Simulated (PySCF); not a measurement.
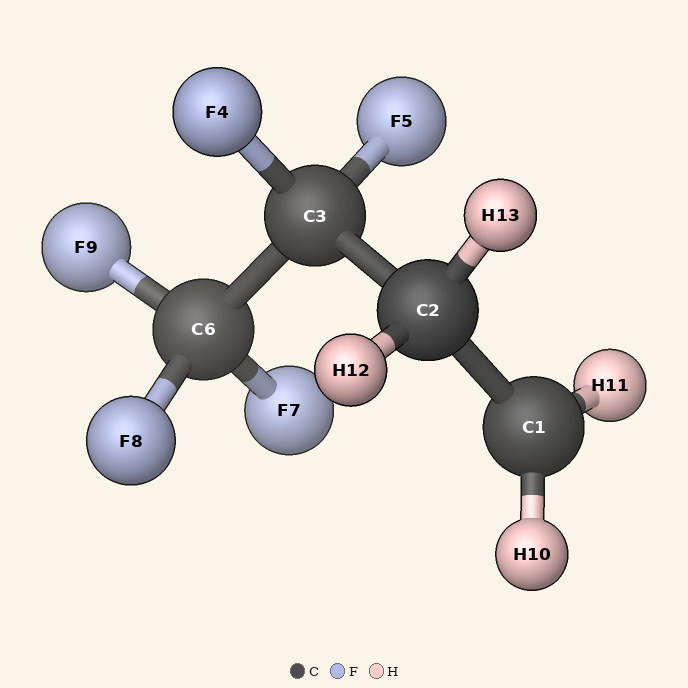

Charge 0, doublet. The geometry was computed by an optimisation with GFN2-xTB. No frequency run is at hand to confirm it as a minimum. Level of theory: UKS B3LYP, pcH-1 on C F H, non-relativistic (PySCF 2.14.0). Fermi-contact and spin-dipolar terms alone, no spin-orbit part.

### Which nucleus has the largest dipolar (anisotropic) hyperfine coupling?

13C at C1: principal values −83.2, −82.5, 165.7 MHz.

List the isotropic and dipolar parts for the nuclei with the largest dipolar parts, one of each equivalent set.

```
atom  isotope  a_iso (MHz)   dipolar part (MHz)
  C1      13C         90.7  −83.2, −82.5, 165.7
  F7      19F         95.7   −22.0, −21.9, 44.0
 H10       1H        −66.2    −40.2, −0.4, 40.7
 H11       1H        −64.7    −39.5, −1.0, 40.6
  F4      19F          7.3   −13.4, −11.1, 24.5
  C3      13C         68.1      −5.4, −4.5, 9.9
 H13       1H        122.0      −5.7, −3.7, 9.4
 H12       1H          3.5      −5.2, −4.0, 9.1
```

Timing: the PySCF run behind this (13 atoms in its input) took 43 s of wall time on one thread of Intel Xeon 6975P-C, with a peak memory of 1 GiB. The host was shared with other jobs, which can slow a run.
